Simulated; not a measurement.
## Nudged elastic band of SiH5Cl

- system: SiH5Cl
- method: RKS B3LYP/def2-TZVP

It belongs to a series of runs on one base structure; here: band between the two ends. Figures and captions count atoms from 1; the log counts them from 0 in places.

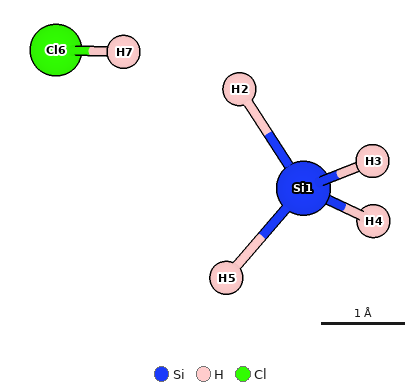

**Figure 1.** The starting structure (ball-and-stick view, seen at a tilt; atoms are numbered from 1 in the order of the input).

## Results in brief

| quantity | value |
| --- | --- |
| outcome | converged |
| highest image above the start | 1.688 eV |
| highest image above the end | 2.371 eV |
| hardware | 2 threads of Arm Neoverse N1, 98 GiB of memory available, shared host |
| wall time | 5.7 min (CPU time 11 min) |
| peak memory | 0.17 GiB |

## Remarks

Whether the highest image is a saddle point, and of what order, was not checked.

## Input file
```yaml
crystal:
  periodic: [false, false, false]
  atoms:
    - { symbol: Si, position_ang: [0.40819, -1.0e-06, -0.274086] }
    - { symbol: H, position_ang: [-0.10529, -3.0e-06, 1.121051] }
    - { symbol: H, position_ang: [1.887688, 3.0e-06, -0.233344] }
    - { symbol: H, position_ang: [-0.082985, 1.211741, -0.96554] }
    - { symbol: H, position_ang: [-0.082981, -1.211743, -0.965542] }
    - { symbol: Cl, position_ang: [-3.267602, 2.0e-06, 2.29705] }
    - { symbol: H, position_ang: [-2.015721, 2.0e-06, 2.009611] }
basis:
  gaussian: { orbitals: def2-TZVP }
hamiltonian:
  xc: b3lyp
neb:
  order_check: false
  images: 7
  f_tol: 0.03
  max_iterations: 60
  final_atoms:
    - { symbol: Si, position_ang: [-0.27755235, -8.0e-08, -0.94929367] }
    - { symbol: H, position_ang: [-0.4141337, -2.6e-07, 4.02851642] }
    - { symbol: H, position_ang: [0.73537637, 1.71e-06, 0.12478202] }
    - { symbol: H, position_ang: [-0.14879677, 1.21262421, -1.78120972] }
    - { symbol: H, position_ang: [-0.14879438, -1.21262379, -1.78121084] }
    - { symbol: Cl, position_ang: [-2.15425705, 3.87e-06, -0.07843901] }
    - { symbol: H, position_ang: [-0.85054312, -4.67e-06, 3.4260548] }
  initial_path:
    images:
      - { positions_ang: [[0.40819, -1.0e-06, -0.274086], [-0.10529, -3.0e-06, 1.121051], [1.887688, 3.0e-06, -0.233344], [-0.082985, 1.211741, -0.96554], [-0.082981, -1.211743, -0.965542], [-3.267602, 2.0e-06, 2.29705], [-2.015721, 2.0e-06, 2.009611]] }
      - { positions_ang: [[0.31242385, -6.6e-07, -0.19828374], [-0.10022475, -2.28e-06, 1.29973025], [1.77300672, 2.44e-06, -0.26810434], [-0.2201664, 1.20665583, -0.84866201], [-0.22016327, -1.20665717, -0.84866365], [-3.03150905, 1.42e-06, 1.88617811], [-1.7720681, 1.42e-06, 1.96700536]] }
      - { positions_ang: [[0.21665769, -3.3e-07, -0.12248147], [-0.09515951, -1.55e-06, 1.4784095], [1.65832544, 1.87e-06, -0.30286467], [-0.3573478, 1.20157066, -0.73178402], [-0.35734554, -1.20157134, -0.7317853], [-2.79541609, 8.4e-07, 1.47530622], [-1.52841519, 8.4e-07, 1.92439973]] }
      - { positions_ang: [[0.12089154, 1.0e-08, -0.04667921], [-0.09009426, -8.3e-07, 1.65708876], [1.54364416, 1.31e-06, -0.33762501], [-0.4945292, 1.19648549, -0.61490602], [-0.49452781, -1.19648551, -0.61490694], [-2.55932314, 2.6e-07, 1.06443433], [-1.28476229, 2.6e-07, 1.88179409]] }
      - { positions_ang: [[0.02512539, 3.4e-07, 0.02912305], [-0.08502902, -1.0e-07, 1.83576801], [1.42896288, 7.5e-07, -0.37238534], [-0.6317106, 1.19140032, -0.49802803], [-0.63171008, -1.19139968, -0.49802859], [-2.32323018, -3.2e-07, 0.65356245], [-1.04110939, -3.2e-07, 1.83918846]] }
      - { positions_ang: [[-0.05054405, 2.4e-07, -0.21548113], [-0.16730519, -1.4e-07, 2.38395511], [1.25556625, 9.9e-07, -0.2480935], [-0.51098214, 1.1967063, -0.81882345], [-0.51098115, -1.1967057, -0.81882415], [-2.2809869, 7.3e-07, 0.47056208], [-0.99346782, -1.4e-06, 2.23590504]] }
      - { positions_ang: [[-0.12621348, 1.3e-07, -0.46008531], [-0.24958136, -1.8e-07, 2.93214222], [1.08216962, 1.23e-06, -0.12380166], [-0.39025369, 1.20201227, -1.13961888], [-0.39025223, -1.20201173, -1.13961971], [-2.23874361, 1.77e-06, 0.28756172], [-0.94582625, -2.49e-06, 2.63262163]] }
      - { positions_ang: [[-0.20188292, 3.0e-08, -0.70468949], [-0.33185753, -2.2e-07, 3.48032932], [0.908773, 1.47e-06, 0.00049018], [-0.26952523, 1.20731824, -1.4604143], [-0.2695233, -1.20731776, -1.46041528], [-2.19650033, 2.82e-06, 0.10456135], [-0.89818469, -3.58e-06, 3.02933822]] }
      - { positions_ang: [[-0.27755235, -8.0e-08, -0.94929367], [-0.4141337, -2.6e-07, 4.02851642], [0.73537637, 1.71e-06, 0.12478202], [-0.14879677, 1.21262421, -1.78120972], [-0.14879438, -1.21262379, -1.78121084], [-2.15425705, 3.87e-06, -0.07843901], [-0.85054312, -4.67e-06, 3.4260548]] }
```

Command:
```bash
dft run input.yaml --threads 2 --pin off --max-ram 3072MiB --backend cpu --events-out ev --progress --plain --runs-dir out
```

## The program's output
```
Engine: dft, aarch64-unknown-linux-gnu
Functional definition: B3LYP
  parameter a0 = 0.2
  parameter ax = 0.72
  parameter ac = 0.81
  exchange = (1 - a0 - ax)*slater_x + ax*b88_x + a0*exact_x
  correlation = (1 - ac)*vwn_rpa_c + ac*lyp_c
744 factors; their error is unknown
mean field evaluation 1: about -20482.7331 eV, gradient 1.5e1 eV
mean field evaluation 2: about -20483.1150 eV, gradient 1.1e1 eV
mean field evaluation 4: about -20483.3753 eV, gradient 4.2e-1 eV
mean field evaluation 8: about -20483.4296 eV, gradient 3.0e-3 eV
mean field -20483.42956450 eV, -752.7521523283 hartree, gradient 5.7e-5 eV, S^2 0.000000; 0 other end points of the search recorded, 0 dependent functions left out
the calculation of the forces begins
reference -20483.42983469 eV, -752.7521622576 hartree; 18, 18 occupied and 86, 86 virtual orbitals, 744 factors
744 factors; their error is unknown
mean field evaluation 16: about -20484.0596 eV, gradient 2.1e-1 eV
mean field -20484.11270480 eV, -752.7772572712 hartree, gradient 7.9e-5 eV, S^2 0.000000; 0 other end points of the search recorded, 0 dependent functions left out
[... from here on the field's lines of each further geometry are left out, up to the last ...]
NEB iter   1: max|band force component| = 8.070e0 eV/Å  barrier→ = 2.8173 eV  barrier← = 3.5005 eV  Δτ_max = 0.2000 Å  (208 SCF iters)
NEB iter   2: max|band force component| = 3.524e0 eV/Å  barrier→ = 2.1180 eV  barrier← = 2.8011 eV  Δτ_max = 0.2000 Å  (197 SCF iters)
NEB iter   3: max|band force component| = 1.669e0 eV/Å  barrier→ = 1.4836 eV  barrier← = 2.1668 eV  Δτ_max = 0.2000 Å  (185 SCF iters)
NEB iter   4: max|band force component| = 1.251e0 eV/Å  barrier→ = 1.5215 eV  barrier← = 2.2046 eV  Δτ_max = 0.1995 Å  (191 SCF iters)
NEB iter   5: max|band force component| = 6.588e-1 eV/Å  barrier→ = 1.5803 eV  barrier← = 2.2634 eV  Δτ_max = 0.0712 Å  (182 SCF iters)
NEB iter   6: max|band force component| = 1.226e0 eV/Å  barrier→ = 1.5807 eV  barrier← = 2.2638 eV  CI = image 3  Δτ_max = 0.2000 Å  (177 SCF iters)
NEB iter   7: max|band force component| = 6.161e-1 eV/Å  barrier→ = 1.7796 eV  barrier← = 2.4627 eV  CI = image 3  Δτ_max = 0.1021 Å  (187 SCF iters)
NEB iter   8: max|band force component| = 2.790e-1 eV/Å  barrier→ = 1.7068 eV  barrier← = 2.3899 eV  CI = image 3  Δτ_max = 0.0363 Å  (187 SCF iters)
NEB iter   9: max|band force component| = 2.227e-1 eV/Å  barrier→ = 1.6933 eV  barrier← = 2.3765 eV  CI = image 3  Δτ_max = 0.0498 Å  (182 SCF iters)
NEB iter  10: max|band force component| = 1.397e-1 eV/Å  barrier→ = 1.6885 eV  barrier← = 2.3717 eV  CI = image 3  Δτ_max = 0.0254 Å  (190 SCF iters)
NEB iter  11: max|band force component| = 6.676e-2 eV/Å  barrier→ = 1.6878 eV  barrier← = 2.3710 eV  CI = image 3  Δτ_max = 0.0146 Å  (166 SCF iters)
NEB iter  12: max|band force component| = 3.210e-2 eV/Å  barrier→ = 1.6877 eV  barrier← = 2.3709 eV  CI = image 3  Δτ_max = 0.2000 Å  (146 SCF iters)
NEB iter  13: max|band force component| = 1.241e1 eV/Å  barrier→ = 1.8364 eV  barrier← = 2.5196 eV  CI = image 2  Δτ_max = 0.1001 Å  (156 SCF iters)
NEB iter  14: max|band force component| = 9.939e0 eV/Å  barrier→ = 1.5869 eV  barrier← = 2.2701 eV  CI = image 3  Δτ_max = 0.1668 Å  (186 SCF iters)
NEB iter  15: max|band force component| = 1.773e0 eV/Å  barrier→ = 1.6877 eV  barrier← = 2.3708 eV  CI = image 3  Δτ_max = 0.1888 Å  (186 SCF iters)
NEB iter  16: max|band force component| = 1.201e0 eV/Å  barrier→ = 1.6877 eV  barrier← = 2.3708 eV  CI = image 3  Δτ_max = 0.0733 Å  (141 SCF iters)
NEB iter  17: max|band force component| = 2.599e-1 eV/Å  barrier→ = 1.6877 eV  barrier← = 2.3708 eV  CI = image 3  Δτ_max = 0.0927 Å  (141 SCF iters)
NEB iter  18: max|band force component| = 1.226e-1 eV/Å  barrier→ = 1.6877 eV  barrier← = 2.3708 eV  CI = image 3  Δτ_max = 0.1889 Å  (134 SCF iters)
NEB iter  19: max|band force component| = 1.824e0 eV/Å  barrier→ = 1.6877 eV  barrier← = 2.3708 eV  CI = image 3  Δτ_max = 0.1022 Å  (135 SCF iters)
NEB iter  20: max|band force component| = 3.307e-1 eV/Å  barrier→ = 1.6877 eV  barrier← = 2.3708 eV  CI = image 3  Δτ_max = 0.0699 Å  (128 SCF iters)
NEB iter  21: max|band force component| = 2.088e-1 eV/Å  barrier→ = 1.6877 eV  barrier← = 2.3708 eV  CI = image 3  Δτ_max = 0.0079 Å  (121 SCF iters)
NEB iter  22: max|band force component| = 1.102e-1 eV/Å  barrier→ = 1.6877 eV  barrier← = 2.3708 eV  CI = image 3  Δτ_max = 0.0044 Å  (104 SCF iters)
NEB iter  23: max|band force component| = 3.065e-2 eV/Å  barrier→ = 1.6877 eV  barrier← = 2.3708 eV  CI = image 3  Δτ_max = 0.0010 Å  (97 SCF iters)
the calculation of the forces begins
reference -20484.10926735 eV, -752.7771309472 hartree; 18, 18 occupied and 86, 86 virtual orbitals, 744 factors
744 factors; their error is unknown
mean field evaluation 1152: about -20481.7419 eV, gradient 2.6e-5 eV
mean field -20481.74188524 eV, -752.6901312591 hartree, gradient 2.6e-5 eV, S^2 0.000000; 1 other end points of the search recorded, 0 dependent functions left out
the calculation of the forces begins
reference -20481.74212383 eV, -752.6901400272 hartree; 18, 18 occupied and 86, 86 virtual orbitals, 744 factors
NEB iter  24: max|band force component| = 1.196e-2 eV/Å  barrier→ = 1.6877 eV  barrier← = 2.3708 eV  CI = image 3  Δτ_max = 0.0000 Å  (263 SCF iters)
```

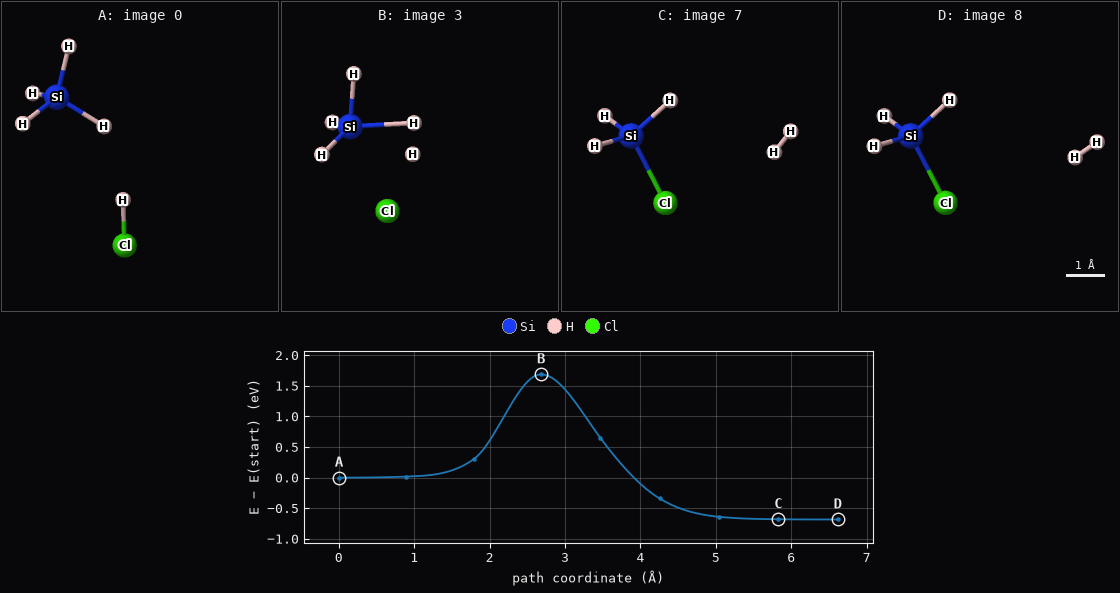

**Figure 2.** Images of the last band (counted from 0; ball-and-stick, seen at a tilt) above the energy along the path; the line is a cubic interpolation that uses the forces. The highest image is number 3, 1.688 eV above the start and 2.371 eV above the end (the climbing image); the end lies 0.683 eV below the start. The path is 6.61 Å long. The band converged in 24 iterations.

```
Total energy: -20481.74212383 eV, -752.6901400272 hartree
Atom 0 at    -0.170743     0.000000    -0.041200 Å, force    -0.000041    -0.000000    -0.000016 eV/Å
Atom 1 at     0.023911    -0.000001     1.662736 Å, force     0.000007     0.000000     0.000005 eV/Å
Atom 2 at     1.319230     0.000001     0.035535 Å, force     0.000026    -0.000000    -0.000000 eV/Å
Atom 3 at    -0.537876     1.283512    -0.648863 Å, force     0.000005    -0.000010     0.000006 eV/Å
Atom 4 at    -0.537875    -1.283511    -0.648863 Å, force     0.000005     0.000010     0.000006 eV/Å
Atom 5 at    -2.494506     0.000001     0.988594 Å, force     0.000007    -0.000000    -0.000002 eV/Å
Atom 6 at    -0.860843    -0.000001     1.641260 Å, force    -0.000009     0.000000     0.000001 eV/Å
Dipole moment:     0.646434    -0.000000    -0.088345 e Å
this run last wrote the band of iteration 24 to [file]
```

## The last band as extended XYZ (Å, eV, eV/Å)
```
7
Properties=species:S:1:pos:R:3:forces:R:3 image=0 energy=-20483.42956
Si    0.4082    0.0000   -0.2741    0.0029   0.0000   0.0226
H    -0.1053    0.0000    1.1211    0.0110   0.0000  -0.0292
H     1.8877    0.0000   -0.2333   -0.0215   0.0000  -0.0018
H    -0.0830    1.2117   -0.9655    0.0063  -0.0032   0.0028
H    -0.0830   -1.2117   -0.9655    0.0063   0.0032   0.0028
Cl   -3.2676    0.0000    2.2971   -0.0109   0.0000   0.0089
H    -2.0157    0.0000    2.0096    0.0060   0.0000  -0.0060
7
Properties=species:S:1:pos:R:3:forces:R:3 image=1 energy=-20483.41194
Si    0.3370    0.0000   -0.1437    0.0120   0.0000  -0.0060
H     0.1569    0.0000    1.3316    0.0032   0.0000  -0.0077
H     1.7859    0.0000   -0.4378    0.0129   0.0000  -0.0089
H    -0.3000    1.2124   -0.7006    0.0124  -0.0006  -0.0077
H    -0.3000   -1.2124   -0.7006    0.0124   0.0006  -0.0077
Cl   -3.1076    0.0000    1.7457   -0.0281   0.0000   0.0254
H    -1.8310    0.0000    1.8947   -0.0248   0.0000   0.0127
7
Properties=species:S:1:pos:R:3:forces:R:3 image=2 energy=-20483.12939
Si    0.1471    0.0000   -0.0354    0.3492   0.0000  -0.0014
H     0.0858    0.0000    1.4648    0.0460   0.0000  -0.1947
H     1.5942    0.0000   -0.2640    0.2927   0.0000  -0.2943
H    -0.4825    1.2225   -0.5821    0.0784  -0.0716   0.0727
H    -0.4824   -1.2225   -0.5821    0.0784   0.0716   0.0726
Cl   -2.6907    0.0000    1.3134   -0.2130   0.0000   0.3187
H    -1.4302    0.0000    1.6746   -0.6317   0.0000   0.0263
7
Properties=species:S:1:pos:R:3:forces:R:3 image=3 energy=-20481.74188
Si   -0.1707    0.0000   -0.0412    0.0000   0.0000   0.0000
H     0.0239    0.0000    1.6627    0.0000   0.0000   0.0000
H     1.3192    0.0000    0.0355    0.0000   0.0000   0.0000
H    -0.5379    1.2835   -0.6489    0.0000   0.0000   0.0000
H    -0.5379   -1.2835   -0.6489    0.0000   0.0000   0.0000
Cl   -2.4945    0.0000    0.9886    0.0000   0.0000   0.0000
H    -0.8608    0.0000    1.6413    0.0000   0.0000   0.0000
7
Properties=species:S:1:pos:R:3:forces:R:3 image=4 energy=-20482.77810
Si   -0.3769    0.0000   -0.1974   -0.4729   0.0000  -0.3556
H     0.0857    0.0000    1.9831    0.2022   0.0000   0.6693
H     1.0679    0.0000    0.2297   -0.5657   0.0000   0.3232
H    -0.5089    1.2917   -0.8727    0.0038   0.0178  -0.4827
H    -0.5089   -1.2917   -0.8727    0.0038  -0.0178  -0.4827
Cl   -2.3531    0.0000    0.7258    0.3364   0.0000  -0.4586
H    -0.6645    0.0000    1.9935    0.4925   0.0000   0.7871
7
Properties=species:S:1:pos:R:3:forces:R:3 image=5 energy=-20483.76958
Si   -0.3928    0.0000   -0.3974   -0.0658   0.0000  -0.2057
H     0.0328    0.0000    2.3864    0.0757   0.0000   0.3568
H     0.8119    0.0000    0.4625   -0.2623   0.0000   0.1040
H    -0.3675    1.2526   -1.1653    0.0336  -0.0384  -0.2883
H    -0.3675   -1.2526   -1.1653    0.0336   0.0384  -0.2883
Cl   -2.2671    0.0000    0.5082    0.1023   0.0000  -0.0601
H    -0.7084    0.0000    2.3603    0.0829   0.0000   0.3817
7
Properties=species:S:1:pos:R:3:forces:R:3 image=6 energy=-20484.06881
Si   -0.3658    0.0000   -0.5851   -0.0037   0.0000  -0.0313
H    -0.0471    0.0000    2.9095    0.0065   0.0000   0.0802
H     0.6548    0.0000    0.4798   -0.0247   0.0000  -0.0097
H    -0.2395    1.2176   -1.4080    0.0051  -0.0057  -0.0406
H    -0.2395   -1.2176   -1.4080    0.0051   0.0057  -0.0406
Cl   -2.2519    0.0000    0.2665    0.0027   0.0000  -0.0213
H    -0.7697    0.0000    2.7345    0.0090   0.0000   0.0634
7
Properties=species:S:1:pos:R:3:forces:R:3 image=7 energy=-20484.10900
Si   -0.3225    0.0000   -0.7653    0.0001   0.0000  -0.0032
H    -0.2251    0.0000    3.5055   -0.0014   0.0000   0.0099
H     0.6672    0.0000    0.3292    0.0003   0.0000  -0.0033
H    -0.1762    1.2127   -1.5938   -0.0001  -0.0001  -0.0034
H    -0.1762   -1.2127   -1.5938   -0.0001   0.0001  -0.0034
Cl   -2.2176    0.0000    0.0641    0.0005   0.0000  -0.0023
H    -0.8083    0.0000    3.0434    0.0009   0.0000   0.0055
7
Properties=species:S:1:pos:R:3:forces:R:3 image=8 energy=-20484.11270
Si   -0.2776    0.0000   -0.9493   -0.0084   0.0000   0.0092
H    -0.4141    0.0000    4.0285    0.0021   0.0000   0.0041
H     0.7354    0.0000    0.1248   -0.0039   0.0000  -0.0097
H    -0.1488    1.2126   -1.7812    0.0016  -0.0028   0.0012
H    -0.1488   -1.2126   -1.7812    0.0016   0.0028   0.0012
Cl   -2.1543    0.0000   -0.0784    0.0111   0.0000  -0.0019
H    -0.8505    0.0000    3.4261   -0.0040   0.0000  -0.0041
```
